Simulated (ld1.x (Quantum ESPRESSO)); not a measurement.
# Pseudopotential generation for Sm: PAW, PBE

Task: generate the file, and judge it by its errors in other configurations, its logarithmic derivatives, its ghosts and its cutoff.

The numbers are computed with ld1.x (Quantum ESPRESSO) 7.5 (PBE, scalar-relativistic, spin-unpolarised reference atom).

## Step 1: Starting point

Typed settings, in words:

| Property | Result |
| --- | --- |
| element | samarium (Sm, Z = 62) |
| type | PAW |
| frozen core | [Kr] 4d10 |
| valence charge | 16 |
| reference configuration | 4f6 5s2 5p6 5d0 6s2 6p0 |
| partial waves | 5s (bound): rcut 2.05, rcutus 2.50 bohr; 6s (bound): rcut 2.05, rcutus 2.50 bohr; 5p (bound): rcut 2.20, rcutus 2.85 bohr; 6p (bound, empty): rcut 2.20, rcutus 2.85 bohr; 5d (bound, empty): rcut 3.35, rcutus 3.95 bohr; 5d channel at 0.7 Ry: rcut 3.35, rcutus 3.95 bohr; 4f (bound): rcut 0.75, rcutus 0.85 bohr; 4f channel at 4 Ry: rcut 0.75, rcutus 0.85 bohr |
| local potential | all-electron potential smoothed inside 3.80 bohr (lloc = -1) |
| core correction | Bessel-smoothed model core inside 0.45 bohr |
| augmentation charge | GAUSS, radius 0.60 bohr |

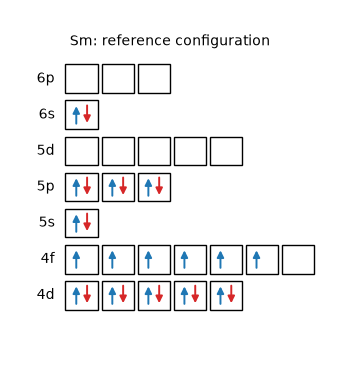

The outer shells as boxes. The arrows follow Hund's rule for the drawing; the calculation itself is spin-unpolarised.

The nodes and maxima of the atom's own shells, from an earlier all-electron run, set the scale for the radii.

All-electron outer shells of the reference configuration (PBE, scalar-relativistic, ld1.x):

```csv
shell,level (eV),outermost node (bohr),outermost maximum (bohr)
4p,-247.47,0.30,0.56
4d,-128.80,0.28,0.59
5s,-43.27,0.69,1.27
5p,-23.23,0.73,1.43
6s,-3.58,1.70,3.66
4f,-2.47,–,0.61
5d,-1.68,0.84,2.17
6p,-1.21,2.06,4.94
```

## Step 2: Generation

The input, Sm.in:

```
 &input
   title='Sm', zed=62., rel=1, dft='PBE', iswitch=3,
   config='[Xe] 4f6 5d0 6s2 6p0',
   nld=4, rlderiv=4.30, eminld=-5.0, emaxld=5.0, deld=0.02
 /
 &inputp
   pseudotype=3, lpaw=.true., tm=.true., lloc=-1, rcloc=3.80,
   nlcc=.true., new_core_ps=.true., rcore=0.45,
   which_augfun='GAUSS', rmatch_augfun=0.60,
   file_pseudopw='Sm.UPF', file_wfcaegen='ae.wfc', file_wfcncgen='nc.wfc', file_beta='beta', file_chi='chi', file_wfcusgen='us.wfc'
 /
8
5S  1  0   2.00   0.00  2.05  2.50  0.0
6S  2  0   2.00   0.00  2.05  2.50  0.0
5P  2  1   6.00   0.00  2.20  2.85  0.0
6P  3  1   0.00   0.00  2.20  2.85  0.0
5D  3  2   0.00   0.00  3.35  3.95  0.0
5D  3  2   0.00   0.70  3.35  3.95  0.0
4F  4  3   6.00   0.00  0.75  0.85  0.0
4F  4  3   0.00   4.00  0.75  0.85  0.0
 &test
   configts(1)='4f6 5s2 5p6 5d0 6s2 6p0'
 /
```

Run with:

```
ld1.x < Sm.in > Sm.out
```

Output in Sm.out (without the banner and most projector matrices):

```text
     Program LD1 v.7.5
     --------------------------- All-electron run ----------------------------

     Sm
     scalar relativistic calculation

     atomic number is 62.00
     dft =PBE   lsd =0 sic =0 latt =0  beta=0.20 tr2=1.0E-14
     Exchange-correlation= PBE
                           (   1   4   3   4   0   0   0)
     mesh =1259 r(mesh) =  99.27220 a.u. xmin = -7.00 dx = 0.01250
     1 Ry =  13.60569312 eV, c = 137.03599908

     n l     nl                  e(Ry)          e(Ha)          e(eV)
     1 0     1S 1( 2.00)     -3430.9348     -1715.4674    -46680.2466
     2 0     2S 1( 2.00)      -560.6449      -280.3224     -7627.9623
     2 1     2P 1( 6.00)      -500.0836      -250.0418     -6803.9843
     3 0     3S 1( 2.00)      -122.8350       -61.4175     -1671.2552
     3 1     3P 1( 6.00)      -103.9062       -51.9531     -1413.7157
     4 0     4S 1( 2.00)       -24.4078       -12.2039      -332.0844
     4 1     4P 1( 6.00)       -18.1886        -9.0943      -247.4685
     3 2     3D 1(10.00)       -78.2939       -39.1469     -1065.2424
     5 0     5S 1( 2.00)        -3.1802        -1.5901       -43.2685
     5 1     5P 1( 6.00)        -1.7074        -0.8537       -23.2302
     4 2     4D 1(10.00)        -9.4665        -4.7333      -128.7985
     4 3     4F 1( 6.00)        -0.1815        -0.0908        -2.4700
     5 2     5D 1( 0.00)        -0.1236        -0.0618        -1.6818
     6 0     6S 1( 2.00)        -0.2633        -0.1316        -3.5822
     6 1     6P 1( 0.00)        -0.0888        -0.0444        -1.2080

     final scf error:  7.8E-15 reached in  28 iterations

     Etot =  -20854.432852 Ry,  -10427.216426 Ha, -283739.013644 eV

     Ekin =   22293.799343 Ry,   11146.899671 Ha,  303322.592400 eV
     Encl =  -50769.955657 Ry,  -25384.977828 Ha, -690760.436536 eV
     Eh   =    8092.225354 Ry,    4046.112677 Ha,  110100.334842 eV
     Exc  =    -470.501892 Ry,    -235.250946 Ha,   -6401.504350 eV

     normalization and overlap integrals

     s(1S/1S) =  1.000000  <r> =   0.0227  <r2> =    0.0007  r(max) =   0.0144
     s(2S/2S) =  1.000000  <r> =   0.0970  <r2> =    0.0111  r(max) =   0.0819
     s(2P/2P) =  1.000000  <r> =   0.0855  <r2> =    0.0089  r(max) =   0.0662
     s(3S/3S) =  1.000000  <r> =   0.2549  <r2> =    0.0742  r(max) =   0.2341
     s(3P/3P) =  1.000000  <r> =   0.2533  <r2> =    0.0743  r(max) =   0.2283
     s(4S/4S) =  1.000000  <r> =   0.5791  <r2> =    0.3785  r(max) =   0.5408
     s(4P/4P) =  1.000000  <r> =   0.6132  <r2> =    0.4276  r(max) =   0.5615
     s(3D/3D) =  1.000000  <r> =   0.2310  <r2> =    0.0627  r(max) =   0.1869
     s(5S/5S) =  1.000000  <r> =   1.4099  <r2> =    2.2375  r(max) =   1.2654
     s(5P/5P) =  1.000000  <r> =   1.6611  <r2> =    3.1415  r(max) =   1.4339
     s(4D/4D) =  1.000000  <r> =   0.6707  <r2> =    0.5221  r(max) =   0.5903
     s(4F/4F) =  1.000000  <r> =   1.0194  <r2> =    1.4728  r(max) =   0.6129
     s(5D/5D) =  1.000000  <r> =   3.3473  <r2> =   14.1568  r(max) =   2.1660
     s(6S/6S) =  1.000000  <r> =   4.3206  <r2> =   21.2266  r(max) =   3.6615
     s(6P/6P) =  1.000000  <r> =   6.0658  <r2> =   42.3694  r(max) =   4.9425

     ------------------------ End of All-electron run ------------------------

     --------------------- Generating PAW atomic setup --------------------

      Generating local potential from pseudized AE potential:
      Matching radius rcloc =   3.8000

      Local pseudo, rcloc= 3.754 Estimated cut-off energy=     1.67 Ry

      Computing core charge for nlcc:

       r > 0.45 : true rho core
      Core charge pseudized with two Bessel functions
      Integrated core pseudo-charge :  23.43
      Wfc-us  5S rcutus= 2.516  Estimated cut-off energy=     8.94 Ry
      Wfc-us  6S rcutus= 2.516  Estimated cut-off energy=    18.19 Ry
      Wfc-us  5P rcutus= 2.852  Estimated cut-off energy=    10.64 Ry
      Wfc-us  6P rcutus= 2.852  Estimated cut-off energy=    19.87 Ry
      Wfc-us  5D rcutus= 3.947  Estimated cut-off energy=     7.38 Ry
      Wfc-us  5D rcutus= 3.947  Estimated cut-off energy=    13.95 Ry
      Wfc-us  4F rcutus= 0.859  Estimated cut-off energy=   209.96 Ry
      Wfc-us  4F rcutus= 0.859  Estimated cut-off energy=   232.72 Ry

     Required augmentation: GAUSS   radius:    0.600000
     Message from routine us2paw:
     GAUSS augmentation functions are ususally harder than BESSEL; use BESSEL instead unless you have discontinuity in local potential

     Estimated PAW energy = -603.836886 Ryd

     The PAW screened D coefficients
    -2.63007    -0.44303     0.00000     0.00000     0.00000     0.00000
     0.00000     0.00000
    -0.44303    -0.55213     0.00000     0.00000     0.00000     0.00000
     0.00000     0.00000
     0.00000     0.00000    -1.98705    -0.50257     0.00000     0.00000
     0.00000     0.00000
     0.00000     0.00000    -0.50257    -0.56001     0.00000     0.00000
     0.00000     0.00000
     0.00000     0.00000     0.00000     0.00000    -0.27045    -0.28604
     0.00000     0.00000
     0.00000     0.00000     0.00000     0.00000    -0.28604    -1.46770
     0.00000     0.00000
     0.00000     0.00000     0.00000     0.00000     0.00000     0.00000
   -17.30711    -8.85441
     0.00000     0.00000     0.00000     0.00000     0.00000     0.00000
    -8.85441    -8.17375

     The PAW descreened D coefficients (US)
    -3.54556    -2.83658     0.00000     0.00000     0.00000     0.00000
     0.00000     0.00000
    -2.83658    -2.25495     0.00000     0.00000     0.00000     0.00000
     0.00000     0.00000
     0.00000     0.00000     1.16739    -2.03047     0.00000     0.00000
     0.00000     0.00000
     0.00000     0.00000    -2.03047    -2.01211     0.00000     0.00000
     0.00000     0.00000
     0.00000     0.00000     0.00000     0.00000     3.10662    -1.85680
     0.00000     0.00000
     0.00000     0.00000     0.00000     0.00000    -1.85680    -8.39624
     0.00000     0.00000
     0.00000     0.00000     0.00000     0.00000     0.00000     0.00000
   -15.52293    -7.68451
     0.00000     0.00000     0.00000     0.00000     0.00000     0.00000
    -7.68451    -7.12595

     ------------------- End of pseudopotential generation -------------------

     [... the all-electron block is printed once more ...]


     Computing logarithmic derivative in   4.28078
     Computing logarithmic derivative in   4.28078
     Computing the partial wave expansion
     R is outside the sphere for l=    0 j= 0.00
     R is outside the sphere for l=    0 j= 0.00
     R is outside the sphere for l=    1 j= 0.00
     R is outside the sphere for l=    1 j= 0.00
     R is outside the sphere for l=    2 j= 0.00
     R is outside the sphere for l=    2 j= 0.00
     R is outside the sphere for l=    3 j= 0.00
     R is outside the sphere for l=    3 j= 0.00

     ---------------------- Testing the pseudopotential ----------------------

     Sm
     scalar relativistic calculation

     atomic number is 62.00   valence charge is 16.00
     dft = SLA  PW   PBX  PBC   lsd =0 sic =0 latt =0  beta=0.20 tr2=1.0E-14
     mesh =1259 r(mesh) =  99.27220 xmin = -7.00 dx = 0.01250

     n l     nl             e AE (Ry)        e PS (Ry)    De AE-PS (Ry)
     4 3     4F   1( 6.00)       -0.18154       -0.18169        0.00014
     1 0     5S   1( 2.00)       -3.18018       -3.18028        0.00010
     2 1     5P   1( 6.00)       -1.70739       -1.70750        0.00011
     3 2     5D   1( 0.00)       -0.12361       -0.12368        0.00007
     2 0     6S   1( 2.00)       -0.26329       -0.26331        0.00002
     3 1     6P   1( 0.00)       -0.08879       -0.08881        0.00002

     eps = 2.4E-15  iter = 17

     Etot =  -20854.432852 Ry,  -10427.216426 Ha, -283739.013644 eV
     Etotps =  -603.836894 Ry,    -301.918447 Ha,   -8215.619478 eV

     Ekin =     315.303659 Ry,     157.651829 Ha,    4289.924821 eV
     Encl =    -597.402352 Ry,    -298.701176 Ha,   -8128.073079 eV
     Ehrt =     148.763427 Ry,      74.381713 Ha,    2024.029533 eV
     Ecxc =    -470.501627 Ry,    -235.250814 Ha,   -6401.500752 eV
     (Ecc =     -77.574818 Ry,     -38.787409 Ha,   -1055.459170 eV)

     ---------------------- End of pseudopotential test ----------------------
```

It took 3.5 s on 1 thread of Neoverse-V1, shared host. (Generation and the later configuration tests together.)

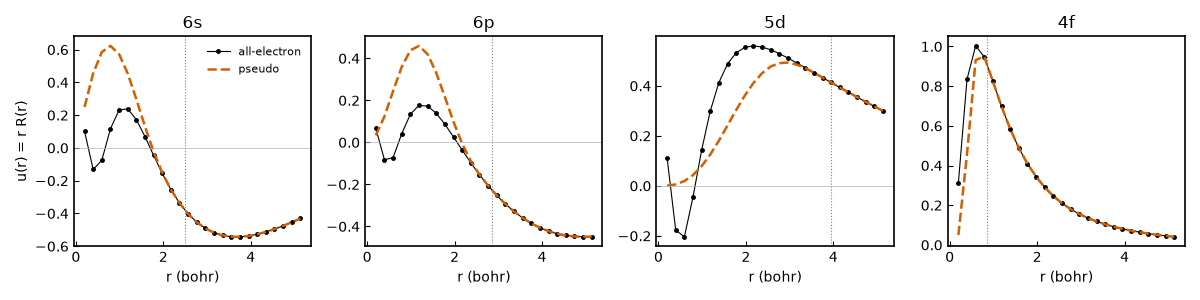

Bound waves of the atom and their pseudo partners (6s, 6p, 5d, 4f), with the matching radii dotted. The curves join 26 sampled radii, too few to resolve the innermost nodes.

[end of part 1 of 2]
